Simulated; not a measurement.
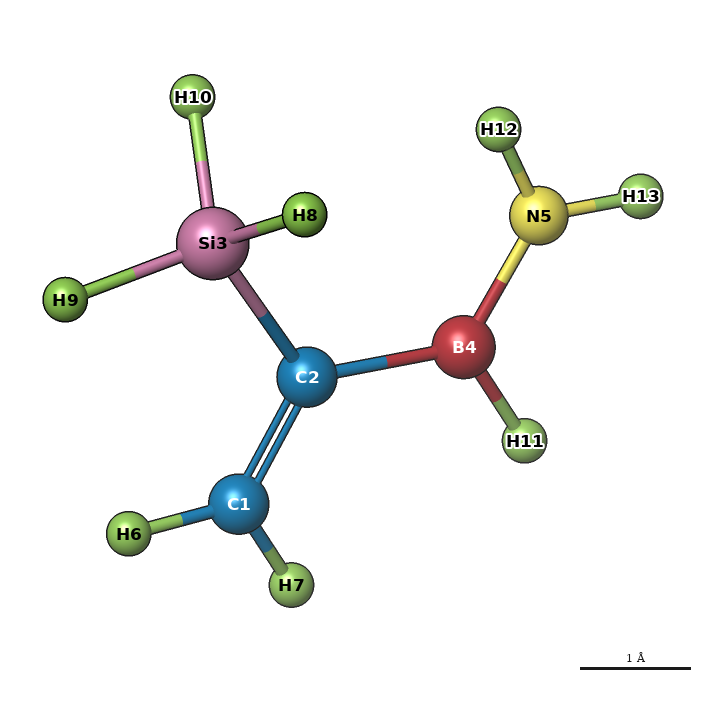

Orthographic view with a scale bar. Computed geometry: PBE-D4/def2-SVP optimisation. No frequency run is at hand to confirm it as a minimum.

Write Cartesian coordinates in Å in the frame of the picture: x to the right, y up, z towards the viewer, origin at the mean of the atomic positions.

```xyz
13
C2H8BNSi
C   -0.92  -1.67  -0.44
C   -0.29  -0.51  -0.12
Si  -1.16   0.72   1.03
B    1.14  -0.23  -0.70
N    1.83   0.97  -0.48
H   -1.92  -1.94  -0.07
H   -0.44  -2.41  -1.11
H   -0.31   0.98   2.25
H   -2.50   0.20   1.46
H   -1.34   2.06   0.36
H    1.70  -1.09  -1.37
H    1.46   1.76   0.05
H    2.76   1.15  -0.86
```

Time and hardware: the run behind this (13 atoms in its input) took 16 s on 4 threads of Arm Neoverse V1. The host was shared, and the program was a development build.
